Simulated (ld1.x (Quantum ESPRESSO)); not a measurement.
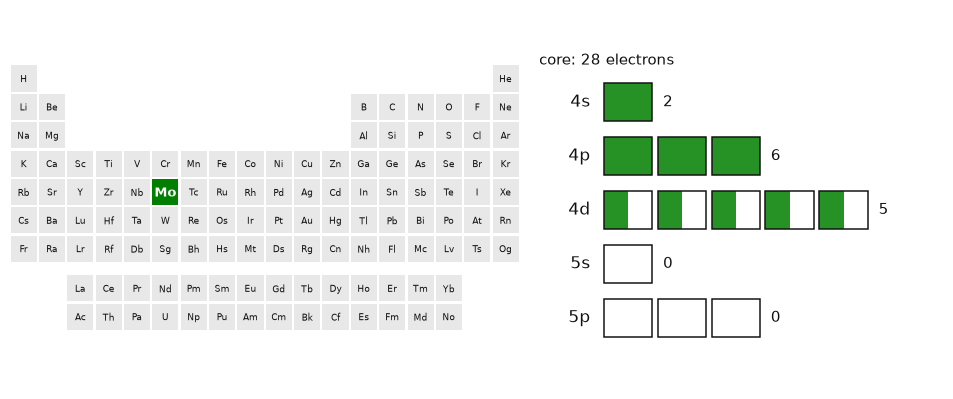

Left, the place of molybdenum in the periodic table; right, the valence shells of the reference configuration: a box for each of the 2l + 1 orbitals, shaded by the share of the shell that is filled, with the electron count at the right.

Pseudopotential generation: Mo (part 1 of 2)

System: molybdenum (Mo, Z = 42), core [Ar] 3d10, reference valence 4s2 4p6 4d5 5s0 5p0 (an ion of charge +1), valence charge 14.
Method: ultrasoft potential, PBE, fully relativistic, made with ld1.x (Quantum ESPRESSO) 7.5.

### Results in brief

- outcome: generated, but the overlap operator is not positive, so unusable
- configuration tests: 1 of 7 tests not solved
- lowest eigenvalue of the overlap operator S in a Bessel basis (separate test): -0.077 (s channel); it is negative, so in a basis up to 400 Ry S is not positive definite
- density cutoff estimated by the generator: 97 Ry
- largest excitation error among the tests solved: +77 meV (all-electron minus pseudo) for 4s1 4p6 4d5 5s1 5p0
- range over which the phases arctan(r u′/u) at the test radius agree within 0.05 rad (a looser test near the poles than one of phase shifts): s: up to about 4.2 Ry; p1/2: up to about 1.7 Ry; p3/2: up to about 1.5 Ry; d3/2: over the whole range computed; d5/2: over the whole range computed
- hardware: 1 CPU thread, shared host
- wall time: 2.6 s

### Remarks

The scattering phases part by more than π/2 and stay apart in p1/2 from about 3.8 Ry and p3/2 from about 3.7 Ry: a level there is either far displaced or one that only the pseudo-atom has. The s channel couldn't be tested for ghost states or cutoffs, since the overlap operator isn't positive definite there.

### Input
```
 &input
   title='Mo', zed=42., rel=2, dft='PBE', iswitch=3,
   config='[Kr] 4d5 5s0 5p0', rel_dist='average',
   nld=5, rlderiv=2.85, eminld=-7.0, emaxld=5.0, deld=0.02
 /
 &inputp
   pseudotype=3, tm=.true., lloc=-1, rcloc=2.10,
   nlcc=.true., rcore=1.35,
   which_augfun='PSQ', rmatch_augfun_nc=.true.,
   file_pseudopw='Mo.UPF', file_wfcaegen='ae.wfc', file_wfcncgen='nc.wfc', file_beta='beta', file_chi='chi', file_wfcusgen='us.wfc'
 /
6
4S  1  0   2.00   0.00  1.65  1.85  0.0
5S  2  0   0.00   0.00  1.65  1.85  0.0
4P  2  1   6.00   0.00  2.30  2.60  0.0
5P  3  1   0.00   0.00  2.30  2.60  0.0
4D  3  2   5.00   0.00  2.10  2.30  0.0
4D  3  2   0.00   2.10  2.10  2.30  0.0
 &test
   configts(1)='4s2 4p6 4d5 5s0 5p0'
 /
```

### Input of the test run
```
 &input
   title='Mo', zed=42., rel=2, dft='PBE', iswitch=2,
   config='[Kr] 4d5 5s0 5p0', rel_dist='average'
 /
 &test
   file_pseudo='Mo.UPF', nconf=8,
   configts(1)='4s2 4p6 4d5 5s0 5p0',
   configts(2)='4s2 4p6 4d5 5s1 5p0',
   configts(3)='4s2 4p6 4d4 5s0 5p0',
   configts(4)='4s2 4p6 4d3 5s0 5p0',
   configts(5)='4s2 4p6 4d5.5 5s0.5 5p0',
   configts(6)='4s1 4p6 4d5 5s1 5p0',
   configts(7)='4s2 4p6 4d4 5s1 5p1',
   configts(8)='4s2 4p6 4d6 5s0 5p0'
 /
```

Command:
```bash
ld1.x < Mo.in > Mo.out
```

### The program's output
```
     Program LD1 v.7.5
     --------------------------- All-electron run ----------------------------

     Mo
     dirac relativistic calculation

     atomic number is 42.00
     dft =PBE   lsd =0 sic =0 latt =0  beta=0.20 tr2=1.0E-14
     Exchange-correlation= PBE
                           (   1   4   3   4   0   0   0)
     mesh =1229 r(mesh) = 100.71859 a.u. xmin = -7.00 dx = 0.01250
     1 Ry =  13.60569312 eV, c = 137.03599908

     n l j   nl                  e(Ry)          e(Ha)          e(eV)
     Spin orbit split results
     1 0 0.5 1S 1( 2.00)     -1456.7377      -728.3689    -19819.9264
     2 0 0.5 2S 1( 2.00)      -206.1182      -103.0591     -2804.3813
     2 1 0.5 2P 1( 2.00)      -189.6520       -94.8260     -2580.3474
     2 1 1.5 2P 1( 4.00)      -181.8197       -90.9099     -2473.7835
     3 0 0.5 3S 1( 2.00)       -35.4947       -17.7474      -482.9306
     3 1 0.5 3P 1( 2.00)       -29.2295       -14.6147      -397.6869
     3 1 1.5 3P 1( 4.00)       -27.9400       -13.9700      -380.1433
     4 0 0.5 4S 1( 2.00)        -5.2244        -2.6122       -71.0811
     4 1 0.5 4P 1( 2.00)        -3.4518        -1.7259       -46.9638
     4 1 1.5 4P 1( 4.00)        -3.2699        -1.6350       -44.4898
     3 2 1.5 3D 1( 4.00)       -16.8674        -8.4337      -229.4921
     3 2 2.5 3D 1( 6.00)       -16.6233        -8.3116      -226.1709
     4 2 1.5 4D 1( 2.00)        -0.7749        -0.3875       -10.5436
     4 2 2.5 4D 1( 3.00)        -0.7591        -0.3796       -10.3284
     5 0 0.5 5S 1( 0.00)        -0.7223        -0.3612        -9.8274
     5 1 0.5 5P 1( 0.00)        -0.4430        -0.2215        -6.0271
     5 1 1.5 5P 1( 0.00)        -0.4302        -0.2151        -5.8527
     Averaged results
     1 0     1S 1( 2.00)     -1456.7377      -728.3689    -19819.9264
     2 0     2S 1( 2.00)      -206.1182      -103.0591     -2804.3813
     2 1     2P 1( 6.00)      -184.4305       -92.2152     -2509.3048
     3 0     3S 1( 2.00)       -35.4947       -17.7474      -482.9306
     3 1     3P 1( 6.00)       -28.3698       -14.1849      -385.9912
     4 0     4S 1( 2.00)        -5.2244        -2.6122       -71.0811
     4 1     4P 1( 6.00)        -3.3306        -1.6653       -45.3144
     3 2     3D 1(10.00)       -16.7209        -8.3604      -227.4994
     4 2     4D 1( 5.00)        -0.7655        -0.3827       -10.4145
     5 0     5S 1( 0.00)        -0.7223        -0.3612        -9.8274
     5 1     5P 1( 0.00)        -0.4344        -0.2172        -5.9108

     final scf error:  8.7E-15 reached in  27 iterations

     Etot =   -8097.903455 Ry,   -4048.951727 Ha, -110177.589348 eV

     Ekin =    8396.970737 Ry,    4198.485368 Ha,  114246.607008 eV
     Encl =  -19545.635771 Ry,   -9772.817885 Ha, -265931.922190 eV
     Eh   =    3297.876712 Ry,    1648.938356 Ha,   44869.898496 eV
     Exc  =    -247.115133 Ry,    -123.557566 Ha,   -3362.172661 eV

     normalization and overlap integrals

     s(1S/1S) =  1.000000  <r> =   0.0352  <r2> =    0.0017  r(max) =   0.0229
     s(2S/2S) =  1.000000  <r> =   0.1534  <r2> =    0.0278  r(max) =   0.1303
     s(2P/2P) =  1.000000  <r> =   0.1308  <r2> =    0.0210  r(max) =   0.1015
     s(2P/2P) =  1.000000  <r> =   0.1353  <r2> =    0.0224  r(max) =   0.1054
     s(3S/3S) =  1.000000  <r> =   0.4287  <r2> =    0.2106  r(max) =   0.3819
     s(3P/3P) =  1.000000  <r> =   0.4233  <r2> =    0.2088  r(max) =   0.3724
     s(3P/3P) =  1.000000  <r> =   0.4339  <r2> =    0.2191  r(max) =   0.3819
     s(4S/4S) =  1.000000  <r> =   1.1087  <r2> =    1.3944  r(max) =   0.9874
     s(4P/4P) =  1.000000  <r> =   1.2179  <r2> =    1.7027  r(max) =   1.0511
     s(4P/4P) =  1.000000  <r> =   1.2491  <r2> =    1.7916  r(max) =   1.0777
     s(3D/3D) =  1.000000  <r> =   0.4132  <r2> =    0.2055  r(max) =   0.3206
     s(3D/3D) =  1.000000  <r> =   0.4167  <r2> =    0.2088  r(max) =   0.3246
     s(4D/4D) =  1.000000  <r> =   1.8790  <r2> =    4.3348  r(max) =   1.3666
     s(4D/4D) =  1.000000  <r> =   1.9017  <r2> =    4.4430  r(max) =   1.3838
     s(5S/5S) =  1.000000  <r> =   3.2678  <r2> =   12.1108  r(max) =   2.7866
     s(5P/5P) =  1.000000  <r> =   4.1216  <r2> =   19.3440  r(max) =   3.4898
     s(5P/5P) =  1.000000  <r> =   4.2152  <r2> =   20.2128  r(max) =   3.5781

     ------------------------ End of All-electron run ------------------------

     --------------------- Generating US pseudopotential ---------------------

      Generating local potential from pseudized AE potential:
      Matching radius rcloc =   2.1000

      Local pseudo, rcloc= 2.090 Estimated cut-off energy=     5.51 Ry

      Computing core charge for nlcc:

       r > 1.37 : true rho core
       r < 1.37 : rho core = a sin(br)/r    a=   0.15  b=   2.11

      Integrated core pseudo-charge :   0.11

     Fully relativistic calculation: |psi|^2

     Wfc 4S LC norm =  0.99971250 SC norm =  0.00028749 missing  0.00000001

     Wfc 5S LC norm =  0.99996338 SC norm =  0.00003417 missing  0.00000246

     Wfc 4P LC norm =  0.99976000 SC norm =  0.00023997 missing  0.00000002

     Wfc 4P LC norm =  0.99977021 SC norm =  0.00022971 missing  0.00000008

     Wfc 5P LC norm =  0.99997736 SC norm =  0.00002229 missing  0.00000035

     Wfc 5P LC norm =  0.99997827 SC norm =  0.00001788 missing  0.00000386

     Wfc 4D LC norm =  0.99988845 SC norm =  0.00011152 missing  0.00000003

     Wfc 4D LC norm =  0.99989080 SC norm =  0.00010709 missing  0.00000211
      Wfc-us  4S rcutus= 1.845  Estimated cut-off energy=    16.25 Ry
      Wfc-us  5S rcutus= 1.845  Estimated cut-off energy=    33.04 Ry
      Wfc-us  4P rcutus= 2.618  Estimated cut-off energy=    13.07 Ry
      Wfc-us  4P rcutus= 2.618  Estimated cut-off energy=    13.01 Ry
      Wfc-us  5P rcutus= 2.618  Estimated cut-off energy=    10.16 Ry
      Wfc-us  5P rcutus= 2.618  Estimated cut-off energy=    10.07 Ry
      Wfc-us  4D rcutus= 2.310  Estimated cut-off energy=    21.75 Ry
      Wfc-us  4D rcutus= 2.310  Estimated cut-off energy=    21.72 Ry
      Wfc-us  4D rcutus= 2.310  Estimated cut-off energy=    18.68 Ry
      Wfc-us  4D rcutus= 2.310  Estimated cut-off energy=    18.60 Ry

     Q pseudized with Bessel functions
     Expected ecutrho=      97.3401 due to l1=  0   l2=  2

     ------------------- End of pseudopotential generation -------------------

     --------------------------- All-electron run ----------------------------

     Mo
     dirac relativistic calculation

     atomic number is 42.00
     dft =PBE   lsd =0 sic =0 latt =0  beta=0.20 tr2=1.0E-14
     Exchange-correlation= PBE
                           (   1   4   3   4   0   0   0)
     mesh =1229 r(mesh) = 100.71859 a.u. xmin = -7.00 dx = 0.01250
     1 Ry =  13.60569312 eV, c = 137.03599908

     n l j   nl                  e(Ry)          e(Ha)          e(eV)
     Spin orbit split results
     1 0 0.5 1S 1( 2.00)     -1456.7377      -728.3689    -19819.9264
     2 0 0.5 2S 1( 2.00)      -206.1182      -103.0591     -2804.3813
     2 1 0.5 2P 1( 2.00)      -189.6520       -94.8260     -2580.3474
     2 1 1.5 2P 1( 4.00)      -181.8197       -90.9099     -2473.7835
     3 0 0.5 3S 1( 2.00)       -35.4947       -17.7474      -482.9306
     3 1 0.5 3P 1( 2.00)       -29.2295       -14.6147      -397.6869
     3 1 1.5 3P 1( 4.00)       -27.9400       -13.9700      -380.1433
     4 0 0.5 4S 1( 2.00)        -5.2244        -2.6122       -71.0811
     4 1 0.5 4P 1( 2.00)        -3.4518        -1.7259       -46.9638
     4 1 1.5 4P 1( 4.00)        -3.2699        -1.6350       -44.4898
     3 2 1.5 3D 1( 4.00)       -16.8674        -8.4337      -229.4921
     3 2 2.5 3D 1( 6.00)       -16.6233        -8.3116      -226.1709
     4 2 1.5 4D 1( 2.00)        -0.7749        -0.3875       -10.5436
     4 2 2.5 4D 1( 3.00)        -0.7591        -0.3796       -10.3284
     5 0 0.5 5S 1( 0.00)        -0.7223        -0.3612        -9.8274
     5 1 0.5 5P 1( 0.00)        -0.4430        -0.2215        -6.0271
     5 1 1.5 5P 1( 0.00)        -0.4302        -0.2151        -5.8527
     Averaged results
     1 0     1S 1( 2.00)     -1456.7377      -728.3689    -19819.9264
     2 0     2S 1( 2.00)      -206.1182      -103.0591     -2804.3813
     2 1     2P 1( 6.00)      -184.4305       -92.2152     -2509.3048
     3 0     3S 1( 2.00)       -35.4947       -17.7474      -482.9306
     3 1     3P 1( 6.00)       -28.3698       -14.1849      -385.9912
     4 0     4S 1( 2.00)        -5.2244        -2.6122       -71.0811
     4 1     4P 1( 6.00)        -3.3306        -1.6653       -45.3144
     3 2     3D 1(10.00)       -16.7209        -8.3604      -227.4994
     4 2     4D 1( 5.00)        -0.7655        -0.3827       -10.4145
     5 0     5S 1( 0.00)        -0.7223        -0.3612        -9.8274
     5 1     5P 1( 0.00)        -0.4344        -0.2172        -5.9108

     final scf error:  8.7E-15 reached in  27 iterations

     Etot =   -8097.903455 Ry,   -4048.951727 Ha, -110177.589348 eV

     Ekin =    8396.970737 Ry,    4198.485368 Ha,  114246.607008 eV
     Encl =  -19545.635771 Ry,   -9772.817885 Ha, -265931.922190 eV
     Eh   =    3297.876712 Ry,    1648.938356 Ha,   44869.898496 eV
     Exc  =    -247.115133 Ry,    -123.557566 Ha,   -3362.172661 eV

     normalization and overlap integrals

     s(1S/1S) =  1.000000  <r> =   0.0352  <r2> =    0.0017  r(max) =   0.0229
     s(2S/2S) =  1.000000  <r> =   0.1534  <r2> =    0.0278  r(max) =   0.1303
     s(2P/2P) =  1.000000  <r> =   0.1308  <r2> =    0.0210  r(max) =   0.1015
     s(2P/2P) =  1.000000  <r> =   0.1353  <r2> =    0.0224  r(max) =   0.1054
     s(3S/3S) =  1.000000  <r> =   0.4287  <r2> =    0.2106  r(max) =   0.3819
     s(3P/3P) =  1.000000  <r> =   0.4233  <r2> =    0.2088  r(max) =   0.3724
     s(3P/3P) =  1.000000  <r> =   0.4339  <r2> =    0.2191  r(max) =   0.3819
     s(4S/4S) =  1.000000  <r> =   1.1087  <r2> =    1.3944  r(max) =   0.9874
     s(4P/4P) =  1.000000  <r> =   1.2179  <r2> =    1.7027  r(max) =   1.0511
     s(4P/4P) =  1.000000  <r> =   1.2491  <r2> =    1.7916  r(max) =   1.0777
     s(3D/3D) =  1.000000  <r> =   0.4132  <r2> =    0.2055  r(max) =   0.3206
     s(3D/3D) =  1.000000  <r> =   0.4167  <r2> =    0.2088  r(max) =   0.3246
     s(4D/4D) =  1.000000  <r> =   1.8790  <r2> =    4.3348  r(max) =   1.3666
     s(4D/4D) =  1.000000  <r> =   1.9017  <r2> =    4.4430  r(max) =   1.3838
     s(5S/5S) =  1.000000  <r> =   3.2678  <r2> =   12.1108  r(max) =   2.7866
     s(5P/5P) =  1.000000  <r> =   4.1216  <r2> =   19.3440  r(max) =   3.4898
     s(5P/5P) =  1.000000  <r> =   4.2152  <r2> =   20.2128  r(max) =   3.5781

     ------------------------ End of All-electron run ------------------------

     Computing logarithmic derivative in   2.83942
     Computing logarithmic derivative in   2.83942
     Computing the partial wave expansion
     R is outside the sphere for l=    0 j= 0.50
     R is outside the sphere for l=    0 j= 0.50
     R is outside the sphere for l=    1 j= 0.50
     R is outside the sphere for l=    1 j= 0.50
     R is outside the sphere for l=    1 j= 1.50
     R is outside the sphere for l=    1 j= 1.50
     R is outside the sphere for l=    2 j= 1.50
     R is outside the sphere for l=    2 j= 1.50
     R is outside the sphere for l=    2 j= 2.50
     R is outside the sphere for l=    2 j= 2.50

     ---------------------- Testing the pseudopotential ----------------------

     Mo
     dirac relativistic calculation

     atomic number is 42.00   valence charge is 14.00
     dft =PBE   lsd =0 sic =0 latt =0  beta=0.20 tr2=1.0E-14
     mesh =1229 r(mesh) = 100.71859 xmin = -7.00 dx = 0.01250

     n l  j  nl             e AE (Ry)       e PS (Ry)    De AE-PS (Ry)
     1 0 0.5 4S   1( 2.00)       -5.22436       -5.22436       -0.00000
     2 1 0.5 4P   1( 2.00)       -3.45177       -3.45177       -0.00000
     2 1 1.5 4P   1( 4.00)       -3.26994       -3.26994       -0.00000
     3 2 1.5 4D   1( 2.00)       -0.77494       -0.77494       -0.00000
     3 2 2.5 4D   1( 3.00)       -0.75912       -0.75913        0.00000
     2 0 0.5 5S   1( 0.00)       -0.72230       -0.72230       -0.00000
     3 1 0.5 5P   1( 0.00)       -0.44298       -0.44298       -0.00000
     3 1 1.5 5P   1( 0.00)       -0.43016       -0.43016        0.00000

     eps = 1.8E-16  iter =  4

     Etot =   -8097.903455 Ry,   -4048.951727 Ha, -110177.589348 eV
     Etotps =  -139.561174 Ry,     -69.780587 Ha,   -1898.826508 eV

     Ekin =      22.716462 Ry,      11.358231 Ha,     309.073216 eV
     Encl =    -268.162146 Ry,    -134.081073 Ha,   -3648.531870 eV
     Ehrt =     109.761636 Ry,      54.880818 Ha,    1493.383133 eV
     Ecxc =     -15.493449 Ry,      -7.746725 Ha,    -210.799116 eV
     (Ecc =      -0.050021 Ry,      -0.025010 Ha,      -0.680568 eV)
     Epseu=      11.616323 Ry,       5.808162 Ha,     158.048129 eV

     ---------------------- End of pseudopotential test ----------------------
```

### Output of the test run (extracts)
```
     ---------------------- Testing the pseudopotential ----------------------

     Mo
     dirac relativistic calculation

     atomic number is 42.00   valence charge is 14.00
     dft =PBE   lsd =0 sic =0 latt =0  beta=0.20 tr2=1.0E-14
     mesh =1229 r(mesh) = 100.71859 xmin = -7.00 dx = 0.01250

     n l  j  nl             e AE (Ry)       e PS (Ry)    De AE-PS (Ry)
     1 0 0.5 4S   1( 2.00)       -5.22436       -5.22436       -0.00000
     2 1 0.5 4P   1( 2.00)       -3.45177       -3.45177       -0.00000
     2 1 1.5 4P   1( 4.00)       -3.26994       -3.26994       -0.00000
     3 2 1.5 4D   1( 2.00)       -0.77494       -0.77494       -0.00000
     3 2 2.5 4D   1( 3.00)       -0.75912       -0.75913        0.00000
     2 0 0.5 5S   1( 0.00)       -0.72230       -0.72230       -0.00000
     3 1 0.5 5P   1( 0.00)       -0.44298       -0.44298       -0.00000
     3 1 1.5 5P   1( 0.00)       -0.43016       -0.43016        0.00000

     eps = 1.8E-16  iter =  4

     Etot =   -8097.903455 Ry,   -4048.951727 Ha, -110177.589348 eV
     Etotps =  -139.561174 Ry,     -69.780587 Ha,   -1898.826508 eV

     Ekin =      22.716462 Ry,      11.358231 Ha,     309.073216 eV
     Encl =    -268.162146 Ry,    -134.081073 Ha,   -3648.531870 eV
     Ehrt =     109.761636 Ry,      54.880818 Ha,    1493.383133 eV
     Ecxc =     -15.493449 Ry,      -7.746725 Ha,    -210.799116 eV
     (Ecc =      -0.050021 Ry,      -0.025010 Ha,      -0.680568 eV)
     Epseu=      11.616323 Ry,       5.808162 Ha,     158.048129 eV

     ---------------------- End of pseudopotential test ----------------------

     ---------------------- Testing the pseudopotential ----------------------

     Mo
     dirac relativistic calculation

     atomic number is 42.00   valence charge is 14.00
     dft =PBE   lsd =0 sic =0 latt =0  beta=0.20 tr2=1.0E-14
     mesh =1229 r(mesh) = 100.71859 xmin = -7.00 dx = 0.01250

     n l  j  nl             e AE (Ry)       e PS (Ry)    De AE-PS (Ry)
     1 0 0.5 4S   1( 2.00)       -4.72706       -4.72593       -0.00113
     2 1 0.5 4P   1( 2.00)       -2.95221       -2.95147       -0.00074
     2 1 1.5 4P   1( 4.00)       -2.76979       -2.76932       -0.00047
     3 2 1.5 4D   1( 2.00)       -0.28496       -0.28523        0.00027
     3 2 2.5 4D   1( 3.00)       -0.26997       -0.27026        0.00029
     2 0 0.5 5S   1( 1.00)       -0.30033       -0.29979       -0.00054
     3 1 0.5 5P   1( 0.00)       -0.08140       -0.08140        0.00000
     3 1 1.5 5P   1( 0.00)       -0.07460       -0.07462        0.00002

     eps = 7.9E-15  iter = 14

     Etot =   -8098.409932 Ry,   -4049.204966 Ha, -110184.480323 eV
     Etotps =  -140.067308 Ry,     -70.033654 Ha,   -1905.712806 eV
     dEtot_ae =      -0.506477 Ry
     dEtot_ps =      -0.506134 Ry,   Delta E=      -0.000344 Ry

     Ekin =      23.703343 Ry,      11.851672 Ha,     322.500416 eV
     Encl =    -275.092469 Ry,    -137.546234 Ha,   -3742.823713 eV
     Ehrt =     116.497090 Ry,      58.248545 Ha,    1585.023660 eV
     Ecxc =     -15.758817 Ry,      -7.879408 Ha,    -214.409625 eV
     (Ecc =      -0.050021 Ry,      -0.025010 Ha,      -0.680568 eV)
     Epseu=      10.583544 Ry,       5.291772 Ha,     143.996457 eV

     ---------------------- End of pseudopotential test ----------------------

     ---------------------- Testing the pseudopotential ----------------------

     Mo
     dirac relativistic calculation

     atomic number is 42.00   valence charge is 14.00
     dft =PBE   lsd =0 sic =0 latt =0  beta=0.20 tr2=1.0E-14
     mesh =1229 r(mesh) = 100.71859 xmin = -7.00 dx = 0.01250

     n l  j  nl             e AE (Ry)       e PS (Ry)    De AE-PS (Ry)
     1 0 0.5 4S   1( 2.00)       -6.07965       -6.08201        0.00236
     2 1 0.5 4P   1( 2.00)       -4.29607       -4.29900        0.00293
     2 1 1.5 4P   1( 4.00)       -4.11110       -4.11415        0.00305
     3 2 1.5 4D   1( 1.60)       -1.54162       -1.54347        0.00185
     3 2 2.5 4D   1( 2.40)       -1.52321       -1.52502        0.00181
     2 0 0.5 5S   1( 0.00)       -1.30097       -1.30096       -0.00001
     3 1 0.5 5P   1( 0.00)       -0.94682       -0.94682        0.00000
     3 1 1.5 5P   1( 0.00)       -0.92591       -0.92767        0.00175

     eps = 5.1E-15  iter = 12

     Etot =   -8096.767126 Ry,   -4048.383563 Ha, -110162.128809 eV
     Etotps =  -138.424082 Ry,     -69.212041 Ha,   -1883.355582 eV
     dEtot_ae =       1.136329 Ry
     dEtot_ps =       1.137092 Ry,   Delta E=      -0.000763 Ry

     Ekin =      21.206793 Ry,      10.603396 Ha,     288.533114 eV
     Encl =    -256.008363 Ry,    -128.004181 Ha,   -3483.171223 eV
     Ehrt =      99.318556 Ry,      49.659278 Ha,    1351.297796 eV
     Ecxc =     -14.787978 Ry,      -7.393989 Ha,    -201.200695 eV
     (Ecc =      -0.050021 Ry,      -0.025010 Ha,      -0.680568 eV)
     Epseu=      11.846910 Ry,       5.923455 Ha,     161.185426 eV

     ---------------------- End of pseudopotential test ----------------------
```

(Continued in part 2.)
